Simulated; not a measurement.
# Dy2BiP3: one candidate of a structure search, part 2 of 4

The task: take a trial cell of Dy2BiP3 to zero force and stress.

DFT PBE, scalar-relativistic, plane waves, PAW; 4f electrons in the core of a trivalent norm-conserving potential.

### 3 A loose first relaxation

Input file input.yaml:

```yaml
crystal:
  lattice:
    - [6.36372278, 0.0, 0.0]
    - [-3.18186139, 5.51114559, 0.0]
    - [0.0, 0.0, 3.84124445]
  atoms:
    - { symbol: Dy, position: [0.33333333, 0.66666667, 0.0] }
    - { symbol: Dy, position: [0.66666667, 0.33333333, 0.0] }
    - { symbol: Bi, position: [0.0, 0.0, 0.0] }
    - { symbol: P, position: [0.5, 0.0, 0.5] }
    - { symbol: P, position: [0.5, 0.5, 0.5] }
    - { symbol: P, position: [0.0, 0.5, 0.5] }
basis:
  ecutwfc: 630
kpoints:
  mp_grid: { grid: [3, 3, 4] }
hamiltonian:
  xc: pbe
  pseudopotentials:
    kind: paw
    paw: { Dy: "pseudopotentials/pbe/nc/lanthanide_3plus/Dy.nc.paw" }
scf:
  occupations: { method: gaussian, width: 0.1 }
  lower_state_search: "off"
output:
  forces: true
  stress: true
  eigenvalues: true
relax:
  adjacent_minimum: "off"
  f_tol: 0.04
  max_steps: 70
  cell: { stress_tol: 0.4 }
```

The run is started by

```console
$ dft run input.yaml --threads 1 --pin off --max-ram 2560MiB --backend cpu --events-out ev --progress --plain --runs-dir out
```

Log:

```text
Warning: RAYON_NUM_THREADS=1 ignored (pool sized by the plan → 1); use --threads N
Dy: read from a norm-conserving record beside PAW files; such a site has no one-centre terms, and under a hybrid no exact exchange with its core (scaled_semilocal), whatever hamiltonian.pseudopotentials.frozen_core_exchange says
Engine: dft, x86_64-unknown-linux-gnu
Pseudopotentials: kind: paw
Pseudopotential: Dy, nc, valence charge 11, recommended cutoff 625.861884 eV (normal), <dir>
Pseudopotential: Bi, paw, valence charge 15, recommended cutoff 420 eV (normal), Bi.paw
Pseudopotential: P, paw, valence charge 5, recommended cutoff 420 eV (normal), P.paw
Functional definition: PBE
  parameter kappa = 0.804
  parameter beta = 0.06672455060314922
  exchange = pbe_x(kappa = kappa, mu = beta*pi^2/3)
  correlation = pbe_c(beta = beta)
Crystal: 6 atoms, lattice volume = 134.718 Å³
Basis set: ecut = 630 eV, 4821 PW (Γ), exchange–correlation on 108×108×64 points (8 copies of the dense FFT grid, shifted against one another)
Bands: 32, of which v1, the nominal top of the filled ones, is band 26 counted from 1 (25 counted from 0)
Symmetry: 24 space group operations
Space group: P6/mmm (ITA 191), of the structure as read, at distance tolerance 5.1e-5 Å
k-points: 9 of 36
Non-local potential: Dy, projectors of the file, l = 0: 2, l = 1: 2, l = 2: 2, l = 3: 1
Non-local potential: Bi, projectors of the file, l = 0: 2, l = 1: 2, l = 2: 2, l = 3: 2
Non-local potential: P, projectors of the file, l = 0: 2, l = 1: 2, l = 2: 2
PAW form: soft (Blöchl's): semilocal exchange-correlation on the pseudo side does not see the compensation charge
PAW one-centre angular grid: Bi, 590 points (default); XC on 64 Gauss nodes
PAW one-centre angular grid: P, 110 points (default); XC on 64 Gauss nodes
Initial density: superposition of atomic densities (chi_scale 0.1, normalization cell, long waves kept (reshape's long-wave potential 0.00 eV rms))
Initial wavefunctions: pseudopotential atomic-orbital guess
Functional: x = pbe(κ = 0.804, μ = 0.2195149727645171), c = pbe(β = 0.06672455060314922)
SCF iter   1: F=—  HF=-17034.223064 eV  |F-HF|=—  |Δ(HF+E_count)|=         —  Δρ=5.44e-2  dr2=2.08e1  ethr=3.10e-3  ⟨swp⟩=8.4  Hψ=1554  notcnv=0
preconditioner: auto → Kerker (q_TF=auto, 2.328 Å⁻¹)  [metal: Δε(μ)=0.015 eV  Ē_g=10.789 eV  σ=0.100 eV  W_gap=0.09  n_scr=32 (ndim 8)  ℏωp=19.2 eV  f_vac=0.000  D(μ)=6.98/eV (n_scr^D=68)]
SCF iter   2: F=—  HF=-17030.941048 eV  |F-HF|=—  |Δ(HF+E_count)|=    3.28e0  Δρ=3.43e-2  dr2=8.67e0  ethr=3.10e-3  ⟨swp⟩=4.0  Hψ=592  notcnv=0  defer=8
preconditioner: auto → Resta (q_TF=auto, 2.328 Å⁻¹)  ε∞=6.6  [insulator: Δε(μ)=0.112 eV  Ē_g=6.864 eV  σ=0.100 eV  W_gap=0.52  n_scr=32 (ndim 8)  ℏωp=16.3 eV  f_vac=0.000  D(μ)=7.09/eV (n_scr^D=68)  ε∞_Penn≈6.6]
SCF iter   3: F=—  HF=-17029.304296 eV  |F-HF|=—  |Δ(HF+E_count)|=    1.64e0  Δρ=9.90e-3  dr2=3.77e-1  ethr=3.10e-3  ⟨swp⟩=5.8  Hψ=833  notcnv=0  defer=8
SCF iter   4: F=—  HF=-17029.223080 eV  |F-HF|=—  |Δ(HF+E_count)|=   8.12e-2  Δρ=2.23e-3  dr2=1.24e-2  ethr=7.25e-4  ⟨swp⟩=4.0  Hψ=567  notcnv=0  defer=9
SCF iter   5: F=—  HF=-17029.222335 eV  |F-HF|=—  |Δ(HF+E_count)|=   7.45e-4  Δρ=1.03e-3  dr2=2.49e-3  ethr=2.39e-5  ⟨swp⟩=2.9  Hψ=531  notcnv=0  defer=9
SCF iter   6: F=—  HF=-17029.222139 eV  |F-HF|=—  |Δ(HF+E_count)|=   1.96e-4  Δρ=3.52e-4  dr2=5.17e-4  ethr=4.78e-6  ⟨swp⟩=2.1  Hψ=426  notcnv=0  defer=9
SCF iter   7: F=—  HF=-17029.222053 eV  |F-HF|=—  |Δ(HF+E_count)|=   8.58e-5  Δρ=1.03e-4  dr2=4.64e-5  ethr=9.94e-7  ⟨swp⟩=2.3  Hψ=435  notcnv=0  defer=9
SCF iter   8: F=—  HF=-17029.222175 eV  |F-HF|=—  |Δ(HF+E_count)|=   1.22e-4  Δρ=2.77e-5  dr2=9.30e-7  ethr=8.91e-8  ⟨swp⟩=2.7  Hψ=515  notcnv=0  defer=9
SCF iter   9: F=-17029.222174 eV  HF=-17029.222174 eV  |F-HF|=1.78e-8  |Δ(HF+E_count)|=   2.68e-7  Δρ=4.43e-6  dr2=3.17e-8  ethr=1.92e-10  ⟨swp⟩=16.2  Hψ=2140  notcnv=0
SCF 1 converged in 9 iterations: F = -17029.222174 eV  dr2 = 3.17e-8
relax step   1: F+E_penalty+E_count = -17029.22217436 eV  Δ(F+E_penalty+E_count) = +0.000e0 eV  max|allowed force component| = 1.494e-18 eV/Å  Δτ_max = 0.0000 Å  P = +6.412 GPa  Ω = 134.718 Å³  (9 SCF iters, dr2 threshold 1.00e-7 eV, accepted)
Crystal: 6 atoms, lattice volume = 142.420 Å³
Basis set: ecut = 630 eV, 5099 PW (Γ), exchange–correlation on 108×108×64 points (8 copies of the dense FFT grid, shifted against one another)
Initial density: handed on by an earlier stage of this run
Initial wavefunctions: those handed on with the density
iter 1 solved again at ethr=7.15e-4 eV; its pass at ethr=3.10e-3 eV (dr2=3.72e-1 eV) is discarded
SCF iter   1: F=—  HF=-17029.624978 eV  |F-HF|=—  |Δ(HF+E_count)|=         —  Δρ=7.07e-3  dr2=3.73e-1  ethr=7.15e-4  ⟨swp⟩=1.7  Hψ=2038  notcnv=0
preconditioner: auto → Kerker (q_TF=auto, 2.307 Å⁻¹)  [metal: Δε(μ)=0.087 eV  Ē_g=6.627 eV  σ=0.100 eV  W_gap=0.45  n_scr=32 (ndim 8)  ℏωp=15.9 eV  f_vac=0.000  D(μ)=3.43/eV (n_scr^D=26)]
SCF iter   2: F=—  HF=-17029.570486 eV  |F-HF|=—  |Δ(HF+E_count)|=   5.45e-2  Δρ=3.80e-3  dr2=1.06e-1  ethr=7.15e-4  ⟨swp⟩=2.3  Hψ=353  notcnv=0
SCF iter   3: F=—  HF=-17029.545918 eV  |F-HF|=—  |Δ(HF+E_count)|=   2.46e-2  Δρ=9.48e-4  dr2=5.50e-3  ethr=2.04e-4  ⟨swp⟩=3.0  Hψ=499  notcnv=0
SCF iter   4: F=—  HF=-17029.544793 eV  |F-HF|=—  |Δ(HF+E_count)|=   1.12e-3  Δρ=3.87e-4  dr2=3.02e-4  ethr=1.06e-5  ⟨swp⟩=2.7  Hψ=506  notcnv=0
SCF iter   5: F=—  HF=-17029.544960 eV  |F-HF|=—  |Δ(HF+E_count)|=   1.66e-4  Δρ=7.36e-5  dr2=9.68e-6  ethr=5.80e-7  ⟨swp⟩=2.8  Hψ=511  notcnv=0
SCF iter   6: F=—  HF=-17029.544962 eV  |F-HF|=—  |Δ(HF+E_count)|=   2.10e-6  Δρ=1.86e-5  dr2=1.00e-6  ethr=1.86e-8  ⟨swp⟩=2.9  Hψ=548  notcnv=0
SCF iter   7: F=-17029.544962 eV  HF=-17029.544962 eV  |F-HF|=1.01e-9  |Δ(HF+E_count)|=   1.50e-7  Δρ=5.97e-6  dr2=7.35e-8  ethr=1.15e-9  ⟨swp⟩=11.8  Hψ=1650  notcnv=0
SCF 2 converged in 7 iterations: F = -17029.544962 eV  dr2 = 7.35e-8
relax step   2: F+E_penalty+E_count = -17029.54496219 eV  Δ(F+E_penalty+E_count) = -3.228e-1 eV  max|allowed force component| = 8.674e-19 eV/Å  Δτ_max = 0.0000 Å  P = +0.357 GPa  Ω = 142.420 Å³  energy of the carried Pulay correction = -2.524e-3 eV  (7 SCF iters, dr2 threshold 6.00e-7 eV, accepted)
Crystal: 6 atoms, lattice volume = 140.622 Å³
Basis set: ecut = 630 eV, 5027 PW (Γ), exchange–correlation on 108×108×64 points (8 copies of the dense FFT grid, shifted against one another)
iter 1 solved again at ethr=6.98e-5 eV; its pass at ethr=3.10e-3 eV (dr2=3.63e-2 eV) is discarded
SCF iter   1: F=—  HF=-17029.595294 eV  |F-HF|=—  |Δ(HF+E_count)|=         —  Δρ=3.12e-3  dr2=3.71e-2  ethr=6.98e-5  ⟨swp⟩=2.0  Hψ=2152  notcnv=0
preconditioner: auto → Resta (q_TF=auto, 2.311 Å⁻¹)  ε∞=6.8  [insulator: Δε(μ)=0.104 eV  Ē_g=6.634 eV  σ=0.100 eV  W_gap=0.54  n_scr=32 (ndim 8)  ℏωp=16.0 eV  f_vac=0.000  D(μ)=2.53/eV (n_scr^D=8)  ε∞_Penn≈6.8]
SCF iter   2: F=—  HF=-17029.588253 eV  |F-HF|=—  |Δ(HF+E_count)|=   7.04e-3  Δρ=1.25e-3  dr2=3.37e-3  ethr=6.98e-5  ⟨swp⟩=1.8  Hψ=335  notcnv=0
preconditioner: auto → Kerker (q_TF=auto, 2.311 Å⁻¹)  [metal: Δε(μ)=0.062 eV  Ē_g=6.645 eV  σ=0.100 eV  W_gap=0.33  n_scr=32 (ndim 8)  ℏωp=16.0 eV  f_vac=0.000  D(μ)=3.33/eV (n_scr^D=26)]
SCF iter   3: F=—  HF=-17029.587604 eV  |F-HF|=—  |Δ(HF+E_count)|=   6.49e-4  Δρ=5.74e-4  dr2=7.34e-4  ethr=6.48e-6  ⟨swp⟩=2.4  Hψ=476  notcnv=0
SCF iter   4: F=—  HF=-17029.587473 eV  |F-HF|=—  |Δ(HF+E_count)|=   1.31e-4  Δρ=1.29e-4  dr2=4.16e-5  ethr=1.41e-6  ⟨swp⟩=2.4  Hψ=521  notcnv=0
SCF iter   5: F=—  HF=-17029.587601 eV  |F-HF|=—  |Δ(HF+E_count)|=   1.29e-4  Δρ=6.13e-5  dr2=1.54e-5  ethr=8.01e-8  ⟨swp⟩=3.1  Hψ=543  notcnv=0
SCF iter   6: F=-17029.587599 eV  HF=-17029.587599 eV  |F-HF|=1.46e-7  |Δ(HF+E_count)|=   1.94e-6  Δρ=1.16e-5  dr2=5.33e-7  ethr=1.15e-9  ⟨swp⟩=9.7  Hψ=1870  notcnv=0
SCF 3 converged in 6 iterations: F = -17029.587599 eV  dr2 = 5.33e-7
relax step   3: F+E_penalty+E_count = -17029.58759918 eV  Δ(F+E_penalty+E_count) = -4.264e-2 eV  max|allowed force component| = 1.417e-17 eV/Å  Δτ_max = 0.0000 Å  P = +0.153 GPa  Ω = 140.622 Å³  energy of the carried Pulay correction = -2.034e-3 eV  (6 SCF iters, dr2 threshold 6.00e-7 eV, accepted)
Crystal: 6 atoms, lattice volume = 140.164 Å³
Basis set: ecut = 630 eV, 5039 PW (Γ), exchange–correlation on 108×108×64 points (8 copies of the dense FFT grid, shifted against one another)
iter 1 solved again at ethr=7.79e-6 eV; its pass at ethr=3.10e-3 eV (dr2=4.05e-3 eV) is discarded
SCF iter   1: F=—  HF=-17029.591235 eV  |F-HF|=—  |Δ(HF+E_count)|=         —  Δρ=9.88e-4  dr2=3.94e-3  ethr=7.79e-6  ⟨swp⟩=3.1  Hψ=1979  notcnv=0
preconditioner: auto → Kerker (q_TF=auto, 2.313 Å⁻¹)  [metal: Δε(μ)=0.084 eV  Ē_g=6.645 eV  σ=0.100 eV  W_gap=0.45  n_scr=26 (ndim 8)  ℏωp=16.0 eV  f_vac=0.000  D(μ)=2.57/eV (n_scr^D=8)]
SCF iter   2: F=—  HF=-17029.590589 eV  |F-HF|=—  |Δ(HF+E_count)|=   6.46e-4  Δρ=5.04e-4  dr2=9.25e-4  ethr=7.57e-6  ⟨swp⟩=1.2  Hψ=295  notcnv=0
SCF iter   3: F=—  HF=-17029.590438 eV  |F-HF|=—  |Δ(HF+E_count)|=   1.51e-4  Δρ=1.50e-4  dr2=4.80e-5  ethr=1.78e-6  ⟨swp⟩=2.6  Hψ=404  notcnv=0
SCF iter   4: F=—  HF=-17029.590606 eV  |F-HF|=—  |Δ(HF+E_count)|=   1.68e-4  Δρ=6.99e-5  dr2=1.90e-5  ethr=9.22e-8  ⟨swp⟩=3.2  Hψ=612  notcnv=0
SCF iter   5: F=-17029.590602 eV  HF=-17029.590602 eV  |F-HF|=1.45e-8  |Δ(HF+E_count)|=   3.57e-6  Δρ=1.70e-5  dr2=5.66e-7  ethr=1.15e-9  ⟨swp⟩=10.2  Hψ=1818  notcnv=0
SCF 4 converged in 5 iterations: F = -17029.590602 eV  dr2 = 5.66e-7
relax step   4: F+E_penalty+E_count = -17029.59060245 eV  Δ(F+E_penalty+E_count) = -3.003e-3 eV  max|allowed force component| = 8.577e-18 eV/Å  Δτ_max = 0.0000 Å  P = +0.053 GPa  Ω = 140.164 Å³  energy of the carried Pulay correction = -1.913e-3 eV  (5 SCF iters, dr2 threshold 6.00e-7 eV, accepted)
Basis set: ecut = 630 eV, 5039 PW (Γ), exchange–correlation on 108×108×72 points (8 copies of the dense FFT grid, shifted against one another)
Initial wavefunctions: pseudopotential atomic-orbital guess (no wavefunctions were taken with the density)
iter 1 solved again at ethr=5.67e-8 eV; its pass at ethr=3.10e-3 eV (dr2=2.95e-5 eV) is discarded
SCF iter   1: F=—  HF=-17029.596552 eV  |F-HF|=—  |Δ(HF+E_count)|=         —  Δρ=3.33e-4  dr2=1.05e-5  ethr=5.67e-8  ⟨swp⟩=7.1  Hψ=2855  notcnv=0
preconditioner: auto → Kerker (q_TF=auto, 2.313 Å⁻¹)  [metal: Δε(μ)=0.069 eV  Ē_g=6.649 eV  σ=0.100 eV  W_gap=0.37  n_scr=26 (ndim 8)  ℏωp=16.0 eV  f_vac=0.000  D(μ)=2.88/eV (n_scr^D=20)]
SCF iter   2: F=—  HF=-17029.597027 eV  |F-HF|=—  |Δ(HF+E_count)|=   4.75e-4  Δρ=1.72e-4  dr2=2.89e-6  ethr=2.02e-8  ⟨swp⟩=1.9  Hψ=446  notcnv=0
SCF iter   3: F=—  HF=-17029.597193 eV  |F-HF|=—  |Δ(HF+E_count)|=   1.67e-4  Δρ=5.10e-6  dr2=4.92e-8  ethr=5.57e-9  ⟨swp⟩=2.1  Hψ=551  notcnv=0
SCF iter   4: F=—  HF=-17029.597193 eV  |F-HF|=—  |Δ(HF+E_count)|=   4.11e-8  Δρ=2.34e-6  dr2=1.70e-8  ethr=7.38e-12  ⟨swp⟩=12.1  Hψ=1786  notcnv=0
SCF iter   5: F=-17029.597193 eV  HF=-17029.597193 eV  |F-HF|=1.20e-9  |Δ(HF+E_count)|=   5.50e-9  Δρ=7.92e-7  dr2=2.45e-9  ethr=7.38e-12  ⟨swp⟩=4.6  Hψ=1301  notcnv=0
SCF 5 converged in 5 iterations: F = -17029.597193 eV  dr2 = 2.45e-9
relax step   5: F+E_penalty+E_count = -17029.59719338 eV  Δ(F+E_penalty+E_count) = -6.591e-3 eV  max|allowed force component| = 9.252e-18 eV/Å  Δτ_max = 0.0000 Å  P = +0.127 GPa  Ω = 140.164 Å³  stress off target by 2.88e-1 GPa  SCF on the basis re-selected at this cell (its energy is not comparable with the rows above)  (5 SCF iters)
basis re-selected at this cell: Δ(F+E_penalty+E_count) = -6.591e-3 eV, ΔP = +0.074 GPa vs the last step (what re-selecting the basis moved, of the pressure what is left beyond the Pulay correction that the steps carried, after the strain that the cell walked since its last selection, with what the two solves' SCF thresholds leave and, on support functions, any second-order correction that the steps lacked; it is no measure of the basis error at this ecutwfc). The dense FFT grid was sized anew with the basis: this SCF ran on 54×54×36 points, the steps before it on 54×54×32, so part of this shift can come from that change (see relax.cell in the input reference). This SCF's stress stands 2.88e-1 GPa from its target on what of the cell is left free (relax.cell.stress_tol is 4.00e-1 GPa) and its largest allowed force component is 9.25e-18 eV/Å (relax.f_tol is 4.00e-2 eV/Å): within both
SCF converged after 5 iterations
Free energy (F): -17029.597193 eV
Harris-Foulkes:  -17029.597193 eV  (|F-HF|=1.20e-9)
Internal energy: -17029.582787 eV  (E = F + TS)
E sigma→0 (E₀):  -17029.589990 eV
Entropy (-TS):   -0.014407 eV (-2.401 meV/atom)
Fermi energy:    9.874035 eV
--- Per-component energies (eV) ---
  E_band       = -291.480741
  E_kinetic    = 1089.115737
  E_local      = -2798.858868  (includes V_loc(G=0)·N_el)
  E_nonlocal   = 709.270940
  E_hartree    = 873.889382
  E_xc         = -932.257493
  E_vxc        = -729.761698  (∫ρ·V_xc dr)
  E_paw        = -12371.337214  (= ΣΔE_a)
  E_vpaw       = -309.025668  (= ΣTr[D̂ρ^β])
  E_aug_tail   = -0.000075  (compensation charges beyond the density's cutoff)
  E_ewald      = -3599.405195
  E_smearing   = -0.014407  (= −TS)
  E_closure    = 0.000000  (closes the sum)
  Σ components = -17029.597193   (vs F -17029.597193, Δ=0.00e0)
--- Forces (eV/Å), atoms counted from 1 ---
  atom   1  Dy     0.00000000     0.00000000     0.00000000
  atom   2  Dy    -0.00000000    -0.00000000    -0.00000000
  atom   3  Bi     0.00000000    -0.00000000     0.00000000
  atom   4  P     -0.00000000     0.00000000     0.00000000
  atom   5  P      0.00000000     0.00000000     0.00000000
  atom   6  P     -0.00000000    -0.00000000     0.00000000
  max |Σ_I F_I| component: 1.05e-30 eV/Å
--- Stress (GPa, compression-positive) ---
        0.047082       0.000000      -0.000000
        0.000000       0.047082       0.000000
       -0.000000       0.000000       0.288194
  P = ⅓ Tr σ = 0.1275 GPa (1.275 kbar)
--- Band table (eV; the first three rows and the last of 9) ---
  k-point 0: bands = ["-36.8112", "-36.7867", "-12.9193", "-12.9193", "-12.7640", "-12.7241", "-12.7241", "-12.7237", "-12.6528", "-12.6528", "-12.6410", "-12.6126", "-12.6126", "-2.0399", "0.0745", "1.1303", "1.1303", "4.2511", "5.7831", "5.7831", "7.4486", "7.4486", "8.3254", "9.8345", "10.3760", "10.3760", "11.3170", "12.1041", "12.2062", "12.2062", "12.2360", "12.2360"]
  k-point 1: bands = ["-36.8095", "-36.7852", "-12.9049", "-12.9049", "-12.8238", "-12.7527", "-12.7273", "-12.7273", "-12.7106", "-12.6503", "-12.6503", "-12.6055", "-12.6055", "-1.4748", "0.1276", "0.8871", "0.8871", "5.0739", "6.0509", "6.0509", "6.7856", "7.5804", "7.5804", "8.9240", "8.9240", "9.7708", "11.3996", "11.4755", "11.7964", "11.7964", "13.1707", "13.1707"]
  k-point 2: bands = ["-36.8078", "-36.7838", "-12.9202", "-12.8906", "-12.8906", "-12.7786", "-12.7414", "-12.7305", "-12.7305", "-12.6476", "-12.6476", "-12.5983", "-12.5983", "-0.3866", "-0.3229", "0.6615", "0.6615", "5.9153", "6.1959", "6.3948", "6.3948", "7.7208", "7.7208", "8.1608", "8.1608", "8.4785", "10.9811", "10.9811", "11.6536", "12.7439", "12.8123", "14.5045"]
  k-point 8: bands = ["-36.7958", "-36.7958", "-12.8982", "-12.8538", "-12.8538", "-12.7546", "-12.7546", "-12.7265", "-12.7265", "-12.7126", "-12.6654", "-12.6654", "-12.5700", "-0.1754", "0.0923", "0.0923", "0.5103", "5.8797", "5.8797", "6.6341", "6.9561", "6.9561", "7.6929", "8.6584", "9.6565", "9.6565", "9.9036", "9.9036", "10.8592", "12.2062", "12.6952", "12.6952"]
--- Relaxed structure (4 steps of the walk, 4 accepted, 1 SCFs on fresh bases) ---
  F+E_penalty+E_count = -17029.59719338 eV   max|allowed force component| = 9.252e-18 eV/Å   (the final SCF, on the basis selected at the relaxed cell)
  cell:  # Å, volume = 140.1641 Å³
    - [6.252636430035606, 6.375468576790189e-34, 1.5938671441975468e-33]
    - [-3.126318215017803, 5.414941989038876, -7.969335720987734e-34]
    - [1.491229580041257e-33, 0.0, 4.13980306451174]
  atoms:
    - { symbol: Dy, position: [0.3333333333333333, 0.6666666666666666, -1.1749639159336797e-34] }
    - { symbol: Dy, position: [0.6666666666666666, 0.3333333333333333, -1.133182101700985e-34] }
    - { symbol: Bi, position: [2.7557734796858623e-34, 3.6242918432774914e-35, -1.9341770188904678e-35] }
    - { symbol: P, position: [0.49999999999999994, 6.645672614070025e-35, 0.49999999999999994] }
    - { symbol: P, position: [0.5, 0.5, 0.49999999999999994] }
    - { symbol: P, position: [2.7755575615628914e-17, 0.5, 0.49999999999999994] }
```

Wall time 67 s (1 thread of Intel Xeon at 2.50GHz (Skylake/Cascade Lake), shared host); peak memory 0.47 GiB.

Relaxation path:

```csv
step,E - E(step 1) (eV/cell),largest force component (eV/Å),pressure (GPa),volume (Å³)
1,0.0000,0.0000,6.41,134.72
2,-0.3228,0.0000,0.36,142.42
3,-0.3654,0.0000,0.15,140.62
4,-0.3684,0.0000,0.05,140.16
5,-0.3750,0.0000,0.13,140.16
```

Step 1 is the start. Step 5 repeats the geometry before it on a plane-wave basis chosen anew for that cell, so its energy need not be comparable with the rows above.

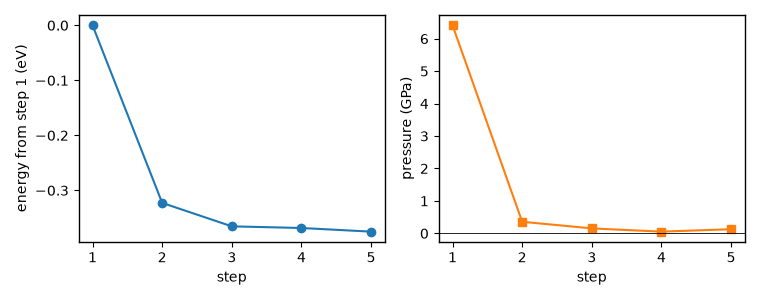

Energy and pressure along the relaxation.

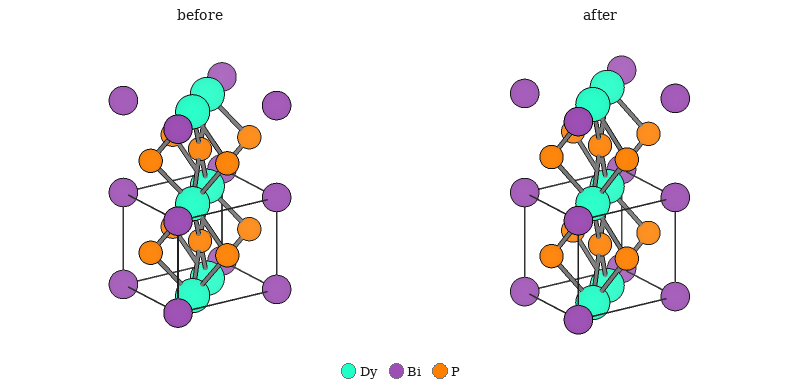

The structure before (left) and after (right) the relaxation, drawn at the same scale.

|  | before | after | change |
| --- | --- | --- | --- |
| a (Å) | 6.364 | 6.253 | -1.7 % |
| b (Å) | 6.364 | 6.253 | -1.7 % |
| c (Å) | 3.841 | 4.140 | +7.8 % |
| volume (Å³/atom) | 22.45 | 23.36 | +4.0 % |
| shortest distance (Å) | 2.658 | 2.746 | +3.3 % |
| space group (0.01 Å) | P6/mmm | P6/mmm | same |

The run keeps the 24 symmetry operations of the start, so it could not have lowered the symmetry.

(Part 2 of 4 ends here.)
